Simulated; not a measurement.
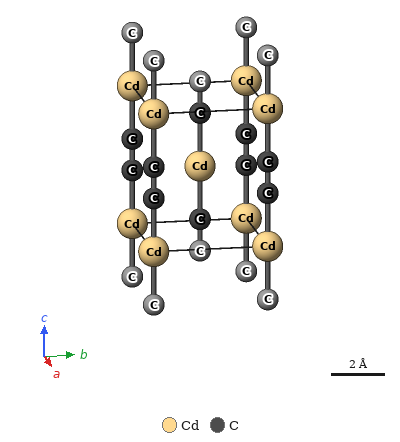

**Figure 1.** The structure (ball-and-stick view of the cell 2 times as large as that of the calculation, set on its symmetry axes, seen slightly off an axis; neighbours outside the cell are drawn fainter).

# Run report: CdC$_{2}$, elastic-constant calculation (part 1 of 2)

CdC$_{2}$ (3 atoms in the cell), computed with DFT PBE, scalar-relativistic, plane waves, PAW, no spin polarisation.

It belongs to a series of runs on one base structure; here: elastic constants, atoms relaxed.

The program's output:
```
Engine: dft, aarch64-unknown-linux-gnu
Pseudopotentials: kind: paw
Pseudopotential: Cd, paw, valence charge 20, recommended cutoff 420 eV (normal), Cd.paw
Pseudopotential: C, paw, valence charge 4, recommended cutoff 420 eV (normal), C.paw
Functional definition: PBE
  parameter kappa = 0.804
  parameter beta = 0.06672455060314922
  exchange = pbe_x(kappa = kappa, mu = beta*pi^2/3)
  correlation = pbe_c(beta = beta)
Crystal: 3 atoms, lattice volume = 53.448 Å³
Basis set: ecut = 420 eV, 1049 PW (Γ), exchange–correlation on 60×60×60 points (8 copies of the dense FFT grid, shifted against one another)
Bands: 18, of which v1, the nominal top of the filled ones, is band 14 counted from 1 (13 counted from 0)
Symmetry: 16 space group operations
Space group: I4/mmm (ITA 139), of the structure as read, at distance tolerance 3.8e-5 Å
k-points: 59 of 512
Non-local potential: Cd, projectors of the file, l = 0: 3, l = 1: 2, l = 2: 2, l = 3: 1
Non-local potential: C, projectors of the file, l = 0: 2, l = 1: 2, l = 2: 1
PAW form: soft (Blöchl's): semilocal exchange-correlation on the pseudo side does not see the compensation charge
PAW one-centre angular grid: Cd, 590 points (default); XC on 64 Gauss nodes
PAW one-centre angular grid: C, 110 points (default); XC on 64 Gauss nodes
Initial density: superposition of atomic densities (neutral atoms: chi_scale 0, normalization atom), corrected by the library's trained network
Initial wavefunctions: pseudopotential atomic-orbital guess
Functional: x = pbe(κ = 0.804, μ = 0.2195149727645171), c = pbe(β = 0.06672455060314922)
SCF iter   1: F=—  HF=-8753.304516 eV  |F-HF|=—  |Δ(HF+E_count)|=         —  Δρ=1.81e-3  dr2=2.44e-3  ethr=1.77e-3  ⟨swp⟩=5.0  Hψ=4413  notcnv=0  defer=92
preconditioner: auto → none  [insulator: Δε(μ)=3.677 eV  Ē_g=11.632 eV  n_scr=14 (ndim 8)  ℏωp=22.7 eV  f_vac=0.085  ε∞_Penn≈4.8]
SCF iter   2: F=—  HF=-8753.308478 eV  |F-HF|=—  |Δ(HF+E_count)|=   3.96e-3  Δρ=1.25e-3  dr2=5.64e-4  ethr=8.72e-6  ⟨swp⟩=2.3  Hψ=2258  notcnv=0  defer=116
SCF iter   3: F=—  HF=-8753.309421 eV  |F-HF|=—  |Δ(HF+E_count)|=   9.43e-4  Δρ=4.34e-4  dr2=7.45e-5  ethr=2.01e-6  ⟨swp⟩=2.0  Hψ=1692  notcnv=0  defer=116
SCF iter   4: F=—  HF=-8753.309924 eV  |F-HF|=—  |Δ(HF+E_count)|=   5.03e-4  Δρ=1.52e-4  dr2=8.30e-6  ethr=2.66e-7  ⟨swp⟩=2.0  Hψ=1746  notcnv=0  defer=105
SCF iter   5: F=—  HF=-8753.309987 eV  |F-HF|=—  |Δ(HF+E_count)|=   6.25e-5  Δρ=2.89e-5  dr2=3.86e-7  ethr=2.96e-8  ⟨swp⟩=2.0  Hψ=1654  notcnv=0  defer=12
SCF iter   6: F=—  HF=-8753.309990 eV  |F-HF|=—  |Δ(HF+E_count)|=   3.06e-6  Δρ=6.40e-6  dr2=1.47e-8  ethr=1.38e-9  ⟨swp⟩=2.0  Hψ=1652  notcnv=0
SCF iter   7: F=—  HF=-8753.309990 eV  |F-HF|=—  |Δ(HF+E_count)|=   2.34e-8  Δρ=7.32e-7  dr2=2.40e-10  ethr=5.25e-11  ⟨swp⟩=2.0  Hψ=1646  notcnv=0
SCF iter   8: F=—  HF=-8753.309990 eV  |F-HF|=—  |Δ(HF+E_count)|=   1.20e-9  Δρ=1.15e-7  dr2=4.79e-12  ethr=8.56e-13 (applied; sched 1.00e-12)  ⟨swp⟩=2.0  Hψ=1652  notcnv=0
SCF iter   9: F=-8753.309990 eV  HF=-8753.309990 eV  |F-HF|=0.00e0  |Δ(HF+E_count)|=  2.91e-11  Δρ=1.66e-8  dr2=7.67e-14  ethr=1.00e-12  ⟨swp⟩=5.5  Hψ=5756  notcnv=0
SCF 1 converged in 9 iterations: F = -8753.309990 eV  dr2 = 7.67e-14
  greatest PAW one-centre occupation: 1.000 electrons in one spin orbital (limit 2), on the Cd atom at site 0 (counted from 0), in its partial waves of l = 0
relax step   1: F+E_penalty+E_count = -8753.30998992 eV  Δ(F+E_penalty+E_count) = +0.000e0 eV  max|allowed force component| = 7.006e-4 eV/Å  Δτ_max = 0.0000 Å  (9 SCF iters, accepted)
Initial density: handed on by an earlier stage of this run
Initial wavefunctions: pseudopotential atomic-orbital guess (no wavefunctions were taken with the density)
iter 1 solved again at ethr=7.95e-8 eV; its pass at ethr=3.10e-3 eV (dr2=2.23e-5 eV) is discarded
SCF iter   1: F=—  HF=-8753.309993 eV  |F-HF|=—  |Δ(HF+E_count)|=         —  Δρ=4.20e-6  dr2=1.25e-8  ethr=7.95e-8  ⟨swp⟩=3.5  Hψ=7320  notcnv=0  defer=112
preconditioner: auto → none  [insulator: Δε(μ)=3.693 eV  Ē_g=11.607 eV  n_scr=14 (ndim 8)  ℏωp=22.7 eV  f_vac=0.091  ε∞_Penn≈4.8]
SCF iter   2: F=—  HF=-8753.309990 eV  |F-HF|=—  |Δ(HF+E_count)|=   3.29e-6  Δρ=1.55e-6  dr2=1.33e-9  ethr=4.47e-11  ⟨swp⟩=2.6  Hψ=1756  notcnv=0  defer=10
SCF iter   3: F=—  HF=-8753.309990 eV  |F-HF|=—  |Δ(HF+E_count)|=  4.53e-10  Δρ=4.98e-7  dr2=1.15e-10  ethr=4.74e-12  ⟨swp⟩=2.0  Hψ=1590  notcnv=0  defer=10
SCF iter   4: F=—  HF=-8753.309990 eV  |F-HF|=—  |Δ(HF+E_count)|=  4.55e-11  Δρ=1.72e-7  dr2=1.11e-11  ethr=4.10e-13 (applied; sched 1.00e-12)  ⟨swp⟩=2.1  Hψ=1552  notcnv=0  defer=10
SCF iter   5: F=—  HF=-8753.309990 eV  |F-HF|=—  |Δ(HF+E_count)|=  1.82e-12  Δρ=5.03e-8  dr2=4.08e-13  ethr=3.98e-14 (applied; sched 1.00e-12)  ⟨swp⟩=2.0  Hψ=1641  notcnv=0  defer=10
SCF iter   6: F=-8753.309990 eV  HF=-8753.309990 eV  |F-HF|=0.00e0  |Δ(HF+E_count)|=    0.00e0  Δρ=1.32e-8  dr2=6.54e-14  ethr=1.00e-12  ⟨swp⟩=4.1  Hψ=3539  notcnv=0
SCF 2 converged in 6 iterations: F = -8753.309990 eV  dr2 = 6.54e-14
relax step   2: F+E_penalty+E_count = -8753.30998993 eV  Δ(F+E_penalty+E_count) = -2.710e-9 eV  max|allowed force component| = 8.005e-5 eV/Å  Δτ_max = 0.0000 Å  (6 SCF iters, accepted)
[... from here on the SCF iterations and repeated set-up lines of each step are left out, up to the last step ...]
SCF 3 converged in 4 iterations: F = -8753.309990 eV  dr2 = 2.70e-14
relax step   3: F+E_penalty+E_count = -8753.30998993 eV  Δ(F+E_penalty+E_count) = -3.274e-11 eV  max|allowed force component| = 8.423e-7 eV/Å  Δτ_max = 0.0000 Å  (4 SCF iters, accepted)
SCF 4 converged in 9 iterations: F = -8753.309990 eV  dr2 = 4.38e-14
SCF 5 converged in 9 iterations: F = -8753.309904 eV  dr2 = 1.90e-14
relax step   1: F+E_penalty+E_count = -8753.30990440 eV  Δ(F+E_penalty+E_count) = +0.000e0 eV  max|allowed force component| = 9.099e-4 eV/Å  Δτ_max = 0.0000 Å  (9 SCF iters, accepted)
SCF 6 converged in 5 iterations: F = -8753.309904 eV  dr2 = 6.22e-14
relax step   2: F+E_penalty+E_count = -8753.30990440 eV  Δ(F+E_penalty+E_count) = -4.624e-9 eV  max|allowed force component| = 7.949e-6 eV/Å  Δτ_max = 0.0000 Å  (5 SCF iters, accepted)
SCF 7 converged in 2 iterations: F = -8753.309904 eV  dr2 = 7.41e-14
SCF 8 converged in 9 iterations: F = -8753.309947 eV  dr2 = 7.06e-15
relax step   1: F+E_penalty+E_count = -8753.30994728 eV  Δ(F+E_penalty+E_count) = +0.000e0 eV  max|allowed force component| = 4.447e-4 eV/Å  Δτ_max = 0.0000 Å  (9 SCF iters, accepted)
SCF 9 converged in 5 iterations: F = -8753.309947 eV  dr2 = 1.16e-14
relax step   2: F+E_penalty+E_count = -8753.30994728 eV  Δ(F+E_penalty+E_count) = -1.090e-9 eV  max|allowed force component| = 5.028e-5 eV/Å  Δτ_max = 0.0000 Å  (5 SCF iters, accepted)
SCF 10 converged in 3 iterations: F = -8753.309947 eV  dr2 = 8.70e-14
relax step   3: F+E_penalty+E_count = -8753.30994728 eV  Δ(F+E_penalty+E_count) = -1.273e-11 eV  max|allowed force component| = 4.486e-7 eV/Å  Δτ_max = 0.0000 Å  (3 SCF iters, accepted)
SCF 11 converged in 2 iterations: F = -8753.309947 eV  dr2 = 9.12e-14
SCF 12 converged in 9 iterations: F = -8753.309952 eV  dr2 = 5.12e-15
relax step   1: F+E_penalty+E_count = -8753.30995190 eV  Δ(F+E_penalty+E_count) = +0.000e0 eV  max|allowed force component| = 4.957e-4 eV/Å  Δτ_max = 0.0000 Å  (9 SCF iters, accepted)
SCF 13 converged in 5 iterations: F = -8753.309952 eV  dr2 = 1.51e-14
relax step   2: F+E_penalty+E_count = -8753.30995190 eV  Δ(F+E_penalty+E_count) = -1.359e-9 eV  max|allowed force component| = 5.597e-5 eV/Å  Δτ_max = 0.0000 Å  (5 SCF iters, accepted)
SCF 14 converged in 4 iterations: F = -8753.309952 eV  dr2 = 1.82e-14
relax step   3: F+E_penalty+E_count = -8753.30995190 eV  Δ(F+E_penalty+E_count) = -1.273e-11 eV  max|allowed force component| = 1.994e-7 eV/Å  Δτ_max = 0.0000 Å  (4 SCF iters, accepted)
SCF 15 converged in 2 iterations: F = -8753.309952 eV  dr2 = 6.33e-14
SCF 16 converged in 9 iterations: F = -8753.309908 eV  dr2 = 3.44e-14
relax step   1: F+E_penalty+E_count = -8753.30990761 eV  Δ(F+E_penalty+E_count) = +0.000e0 eV  max|allowed force component| = 9.151e-4 eV/Å  Δτ_max = 0.0000 Å  (9 SCF iters, accepted)
SCF 17 converged in 5 iterations: F = -8753.309908 eV  dr2 = 4.97e-14
relax step   2: F+E_penalty+E_count = -8753.30990761 eV  Δ(F+E_penalty+E_count) = -4.626e-9 eV  max|allowed force component| = 1.033e-4 eV/Å  Δτ_max = 0.0000 Å  (5 SCF iters, accepted)
SCF 18 converged in 4 iterations: F = -8753.309908 eV  dr2 = 5.89e-14
relax step   3: F+E_penalty+E_count = -8753.30990761 eV  Δ(F+E_penalty+E_count) = -6.003e-11 eV  max|allowed force component| = 4.356e-7 eV/Å  Δτ_max = 0.0000 Å  (4 SCF iters, accepted)
SCF 19 converged in 2 iterations: F = -8753.309908 eV  dr2 = 6.52e-14
SCF 20 converged in 9 iterations: F = -8753.308220 eV  dr2 = 3.34e-15
relax step   1: F+E_penalty+E_count = -8753.30822010 eV  Δ(F+E_penalty+E_count) = +0.000e0 eV  max|allowed force component| = 3.145e-1 eV/Å  Δτ_max = 0.0000 Å  (9 SCF iters, accepted)
SCF 21 converged in 8 iterations: F = -8753.308754 eV  dr2 = 1.51e-14
relax step   2: F+E_penalty+E_count = -8753.30875414 eV  Δ(F+E_penalty+E_count) = -5.340e-4 eV  max|allowed force component| = 3.354e-2 eV/Å  Δτ_max = 0.0015 Å  (8 SCF iters, accepted)
SCF 22 converged in 7 iterations: F = -8753.308760 eV  dr2 = 6.79e-14
relax step   3: F+E_penalty+E_count = -8753.30876035 eV  Δ(F+E_penalty+E_count) = -6.213e-6 eV  max|allowed force component| = 3.056e-4 eV/Å  Δτ_max = 0.0002 Å  (7 SCF iters, accepted)
SCF 23 converged in 5 iterations: F = -8753.308760 eV  dr2 = 8.50e-15
relax step   4: F+E_penalty+E_count = -8753.30876035 eV  Δ(F+E_penalty+E_count) = -5.202e-10 eV  max|allowed force component| = 1.115e-6 eV/Å  Δτ_max = 0.0000 Å  (5 SCF iters, accepted)
SCF 24 converged in 2 iterations: F = -8753.308760 eV  dr2 = 6.12e-14
SCF 25 converged in 9 iterations: F = -8753.309524 eV  dr2 = 3.64e-15
relax step   1: F+E_penalty+E_count = -8753.30952371 eV  Δ(F+E_penalty+E_count) = +0.000e0 eV  max|allowed force component| = 1.561e-1 eV/Å  Δτ_max = 0.0000 Å  (9 SCF iters, accepted)
SCF 26 converged in 8 iterations: F = -8753.309657 eV  dr2 = 4.00e-15
relax step   2: F+E_penalty+E_count = -8753.30965680 eV  Δ(F+E_penalty+E_count) = -1.331e-4 eV  max|allowed force component| = 1.715e-2 eV/Å  Δτ_max = 0.0008 Å  (8 SCF iters, accepted)
SCF 27 converged in 7 iterations: F = -8753.309658 eV  dr2 = 1.92e-14
relax step   3: F+E_penalty+E_count = -8753.30965844 eV  Δ(F+E_penalty+E_count) = -1.634e-6 eV  max|allowed force component| = 7.852e-5 eV/Å  Δτ_max = 0.0001 Å  (7 SCF iters, accepted)
SCF 28 converged in 4 iterations: F = -8753.309658 eV  dr2 = 2.64e-14
relax step   4: F+E_penalty+E_count = -8753.30965844 eV  Δ(F+E_penalty+E_count) = -3.274e-11 eV  max|allowed force component| = 5.205e-7 eV/Å  Δτ_max = 0.0000 Å  (4 SCF iters, accepted)
SCF 29 converged in 2 iterations: F = -8753.309658 eV  dr2 = 6.47e-14
SCF 30 converged in 9 iterations: F = -8753.309544 eV  dr2 = 1.46e-15
relax step   1: F+E_penalty+E_count = -8753.30954367 eV  Δ(F+E_penalty+E_count) = +0.000e0 eV  max|allowed force component| = 1.540e-1 eV/Å  Δτ_max = 0.0000 Å  (9 SCF iters, accepted)
SCF 31 converged in 8 iterations: F = -8753.309676 eV  dr2 = 4.22e-15
relax step   2: F+E_penalty+E_count = -8753.30967595 eV  Δ(F+E_penalty+E_count) = -1.323e-4 eV  max|allowed force component| = 1.789e-2 eV/Å  Δτ_max = 0.0008 Å  (8 SCF iters, accepted)
SCF 32 converged in 7 iterations: F = -8753.309678 eV  dr2 = 2.18e-14
relax step   3: F+E_penalty+E_count = -8753.30967775 eV  Δ(F+E_penalty+E_count) = -1.799e-6 eV  max|allowed force component| = 8.422e-5 eV/Å  Δτ_max = 0.0001 Å  (7 SCF iters, accepted)
SCF 33 converged in 4 iterations: F = -8753.309678 eV  dr2 = 8.50e-14
relax step   4: F+E_penalty+E_count = -8753.30967775 eV  Δ(F+E_penalty+E_count) = -1.637e-11 eV  max|allowed force component| = 6.115e-5 eV/Å  Δτ_max = 0.0000 Å  (4 SCF iters, accepted)
SCF 34 converged in 3 iterations: F = -8753.309678 eV  dr2 = 9.28e-14
relax step   5: F+E_penalty+E_count = -8753.30967775 eV  Δ(F+E_penalty+E_count) = -2.365e-11 eV  max|allowed force component| = 7.786e-7 eV/Å  Δτ_max = 0.0000 Å  (3 SCF iters, accepted)
SCF 35 converged in 2 iterations: F = -8753.309678 eV  dr2 = 9.16e-14
SCF 36 converged in 9 iterations: F = -8753.308251 eV  dr2 = 1.34e-14
relax step   1: F+E_penalty+E_count = -8753.30825118 eV  Δ(F+E_penalty+E_count) = +0.000e0 eV  max|allowed force component| = 3.058e-1 eV/Å  Δτ_max = 0.0000 Å  (9 SCF iters, accepted)
SCF 37 converged in 8 iterations: F = -8753.308779 eV  dr2 = 1.66e-14
relax step   2: F+E_penalty+E_count = -8753.30877877 eV  Δ(F+E_penalty+E_count) = -5.276e-4 eV  max|allowed force component| = 3.649e-2 eV/Å  Δτ_max = 0.0015 Å  (8 SCF iters, accepted)
SCF 38 converged in 7 iterations: F = -8753.308786 eV  dr2 = 8.62e-14
relax step   3: F+E_penalty+E_count = -8753.30878630 eV  Δ(F+E_penalty+E_count) = -7.534e-6 eV  max|allowed force component| = 3.450e-4 eV/Å  Δτ_max = 0.0002 Å  (7 SCF iters, accepted)
SCF 39 converged in 5 iterations: F = -8753.308786 eV  dr2 = 1.09e-14
relax step   4: F+E_penalty+E_count = -8753.30878630 eV  Δ(F+E_penalty+E_count) = -6.712e-10 eV  max|allowed force component| = 1.653e-6 eV/Å  Δτ_max = 0.0000 Å  (5 SCF iters, accepted)
SCF 40 converged in 2 iterations: F = -8753.308786 eV  dr2 = 6.36e-14
SCF 41 converged in 9 iterations: F = -8753.309929 eV  dr2 = 7.32e-14
relax step   1: F+E_penalty+E_count = -8753.30992904 eV  Δ(F+E_penalty+E_count) = +0.000e0 eV  max|allowed force component| = 4.320e-3 eV/Å  Δτ_max = 0.0000 Å  (9 SCF iters, accepted)
SCF 42 converged in 7 iterations: F = -8753.309931 eV  dr2 = 2.72e-14
relax step   2: F+E_penalty+E_count = -8753.30993144 eV  Δ(F+E_penalty+E_count) = -2.397e-6 eV  max|allowed force component| = 2.956e-3 eV/Å  Δτ_max = 0.0003 Å  (7 SCF iters, accepted)
SCF 43 converged in 7 iterations: F = -8753.309934 eV  dr2 = 7.75e-14
relax step   3: F+E_penalty+E_count = -8753.30993355 eV  Δ(F+E_penalty+E_count) = -2.110e-6 eV  max|allowed force component| = 2.718e-4 eV/Å  Δτ_max = 0.0007 Å  (7 SCF iters, accepted)
SCF 44 converged in 5 iterations: F = -8753.309934 eV  dr2 = 1.33e-14
relax step   4: F+E_penalty+E_count = -8753.30993355 eV  Δ(F+E_penalty+E_count) = -2.856e-10 eV  max|allowed force component| = 1.519e-4 eV/Å  Δτ_max = 0.0000 Å  (5 SCF iters, accepted)
SCF 45 converged in 4 iterations: F = -8753.309934 eV  dr2 = 8.33e-14
relax step   5: F+E_penalty+E_count = -8753.30993355 eV  Δ(F+E_penalty+E_count) = -1.310e-10 eV  max|allowed force component| = 1.517e-7 eV/Å  Δτ_max = 0.0000 Å  (4 SCF iters, accepted)
SCF 46 converged in 2 iterations: F = -8753.309934 eV  dr2 = 7.03e-14
SCF 47 converged in 9 iterations: F = -8753.309960 eV  dr2 = 1.40e-14
relax step   1: F+E_penalty+E_count = -8753.30996048 eV  Δ(F+E_penalty+E_count) = +0.000e0 eV  max|allowed force component| = 2.165e-3 eV/Å  Δτ_max = 0.0000 Å  (9 SCF iters, accepted)
SCF 48 converged in 6 iterations: F = -8753.309961 eV  dr2 = 7.03e-14
relax step   2: F+E_penalty+E_count = -8753.30996109 eV  Δ(F+E_penalty+E_count) = -6.020e-7 eV  max|allowed force component| = 1.482e-3 eV/Å  Δτ_max = 0.0002 Å  (6 SCF iters, accepted)
SCF 49 converged in 7 iterations: F = -8753.309962 eV  dr2 = 1.28e-14
relax step   3: F+E_penalty+E_count = -8753.30996162 eV  Δ(F+E_penalty+E_count) = -5.301e-7 eV  max|allowed force component| = 4.141e-5 eV/Å  Δτ_max = 0.0004 Å  (7 SCF iters, accepted)
SCF 50 converged in 2 iterations: F = -8753.309962 eV  dr2 = 6.57e-14
SCF 51 converged in 9 iterations: F = -8753.309960 eV  dr2 = 5.46e-14
relax step   1: F+E_penalty+E_count = -8753.30996048 eV  Δ(F+E_penalty+E_count) = +0.000e0 eV  max|allowed force component| = 2.165e-3 eV/Å  Δτ_max = 0.0000 Å  (9 SCF iters, accepted)
SCF 52 converged in 6 iterations: F = -8753.309961 eV  dr2 = 4.50e-14
relax step   2: F+E_penalty+E_count = -8753.30996109 eV  Δ(F+E_penalty+E_count) = -6.020e-7 eV  max|allowed force component| = 1.482e-3 eV/Å  Δτ_max = 0.0002 Å  (6 SCF iters, accepted)
SCF 53 converged in 6 iterations: F = -8753.309962 eV  dr2 = 6.80e-14
relax step   3: F+E_penalty+E_count = -8753.30996162 eV  Δ(F+E_penalty+E_count) = -5.301e-7 eV  max|allowed force component| = 4.196e-5 eV/Å  Δτ_max = 0.0004 Å  (6 SCF iters, accepted)
SCF 54 converged in 2 iterations: F = -8753.309962 eV  dr2 = 6.65e-14
SCF 55 converged in 9 iterations: F = -8753.309929 eV  dr2 = 7.00e-14
relax step   1: F+E_penalty+E_count = -8753.30992904 eV  Δ(F+E_penalty+E_count) = +0.000e0 eV  max|allowed force component| = 4.320e-3 eV/Å  Δτ_max = 0.0000 Å  (9 SCF iters, accepted)
SCF 56 converged in 7 iterations: F = -8753.309931 eV  dr2 = 2.70e-14
relax step   2: F+E_penalty+E_count = -8753.30993144 eV  Δ(F+E_penalty+E_count) = -2.397e-6 eV  max|allowed force component| = 2.956e-3 eV/Å  Δτ_max = 0.0003 Å  (7 SCF iters, accepted)
SCF 57 converged in 7 iterations: F = -8753.309934 eV  dr2 = 7.93e-14
relax step   3: F+E_penalty+E_count = -8753.30993355 eV  Δ(F+E_penalty+E_count) = -2.110e-6 eV  max|allowed force component| = 2.719e-4 eV/Å  Δτ_max = 0.0007 Å  (7 SCF iters, accepted)
SCF 58 converged in 5 iterations: F = -8753.309934 eV  dr2 = 1.34e-14
relax step   4: F+E_penalty+E_count = -8753.30993355 eV  Δ(F+E_penalty+E_count) = -2.838e-10 eV  max|allowed force component| = 1.520e-4 eV/Å  Δτ_max = 0.0000 Å  (5 SCF iters, accepted)
SCF 59 converged in 4 iterations: F = -8753.309934 eV  dr2 = 8.35e-14
relax step   5: F+E_penalty+E_count = -8753.30993355 eV  Δ(F+E_penalty+E_count) = -1.310e-10 eV  max|allowed force component| = 1.564e-7 eV/Å  Δτ_max = 0.0000 Å  (4 SCF iters, accepted)
SCF 60 converged in 2 iterations: F = -8753.309934 eV  dr2 = 7.10e-14
SCF 61 converged in 9 iterations: F = -8753.309932 eV  dr2 = 7.29e-15
relax step   1: F+E_penalty+E_count = -8753.30993186 eV  Δ(F+E_penalty+E_count) = +0.000e0 eV  max|allowed force component| = 1.041e-5 eV/Å  Δτ_max = 0.0000 Å  (9 SCF iters, accepted)
SCF 62 converged in 2 iterations: F = -8753.309932 eV  dr2 = 6.52e-14
SCF 63 converged in 9 iterations: F = -8753.309971 eV  dr2 = 2.90e-15
```

The PBE elastic-constant run behind this (3 atoms in its input) took 3.1 min of wall time on one thread (processor not recorded). The program was a development build.
